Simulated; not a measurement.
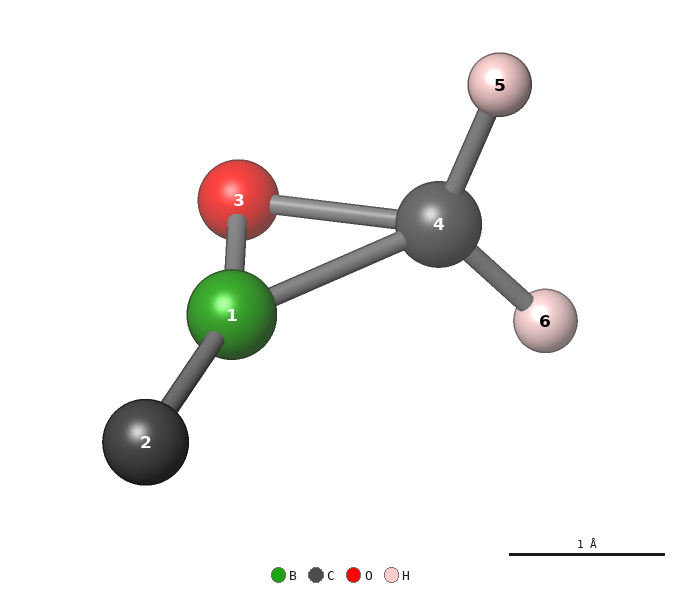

Orthographic view. Distant atoms are faded towards the background colour. Charge 0, doublet. The geometry was computed by an optimisation with PBE0-D4/def2-TZVP. No frequency run is at hand to confirm it as a minimum.

Give the geometry as a Z-matrix, atoms in numerical order, with these reference atoms: 2 to 1; 3 to 1, 2; 4 to 3, 1, 2; 5 to 4, 3, 1; 6 to 4, 5, 3.

```
B  
C    1   1.487
O    1   1.346   2   159.5
C    3   1.450   1    67.0   2   180.0
H    4   1.086   3   114.4   1  -110.3
H    4   1.085   5   117.3   3   138.3
```

The PBE0-D4/def2-TZVP run behind this (6 atoms in its input) took 1.7 min of wall time on 2 threads of Arm Neoverse V1. The host was shared with other jobs. The program was a development build.
